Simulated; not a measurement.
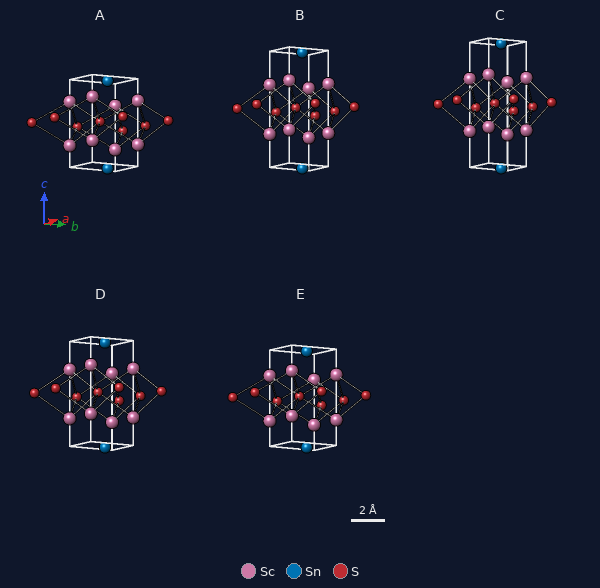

5 geometries from one relaxation of solid Sc2SnS (a generated structure, set up in P-6m2) (coarse preliminary run), in shuffled order. The picture is a ball-and-stick view of the cell of the calculation, seen from a free direction.

Computed with an electronic-structure code, DFT PBE, scalar-relativistic, plane waves, PAW. Settings: plane-wave cutoff 420 eV; k-point mesh 6 × 6 × 4; occupations gaussian; smearing width 0.1 eV; no spin polarisation; cell and atoms relaxed; force threshold 0.04 eV/Å; at most 70 steps.

Order the frames from highest to lowest energy.

Answer. A, E, D, B, C. They are steps 0, 2, 4, 10, 15, at +2.537 eV per cell of the calculation, +1.322 eV per cell of the calculation, +0.611 eV per cell of the calculation, +0.105 eV per cell of the calculation relative to the last. Over 12 accepted moves (15 points after the start) the energy falls by 2.537 eV per cell of the calculation. Largest force component: 1.5 eV/Å at the start, 0.011 eV/Å at the end. The pressure goes from 8.37 to −0.07 GPa. The line search rejected the trial step at point 7 of the run, counted from 0. At 2 points the geometry stayed and the basis and grid were re-selected for the new cell (energy shift of 0.137 eV per cell of the calculation at most each time). The largest moves relative to the cell, 0.31 Å, are those of Sc atoms. S and Sn stay in place. Cell: a = b 4.273 → 3.550 Å (−16.9 %), c 5.411 → 7.710 Å (+42.5 %). Volume −1.7 %. Near-neighbour distances that change, for instance: Sc–Sc 2.708 → 4.479 Å, Sc–Sc 2.704 → 3.230 Å, Sc–Sn 2.814 → 3.036 Å, S–Sc 2.813 → 2.610 Å. Among the angles between lasting bonds that change: Sc–S–Sc 57.4° → 76.5°, Sc–S–Sc 98.8° → 85.7°, S–Sc–S 98.8° → 85.7°. The space group stays P-6m2 (No. 187). The run took 3.5 min on 1 thread of Intel(R) Xeon(R) Processor @ 2.50GHz (Skylake/Cascade Lake), with other jobs on the host, peak memory 0.39 GiB.
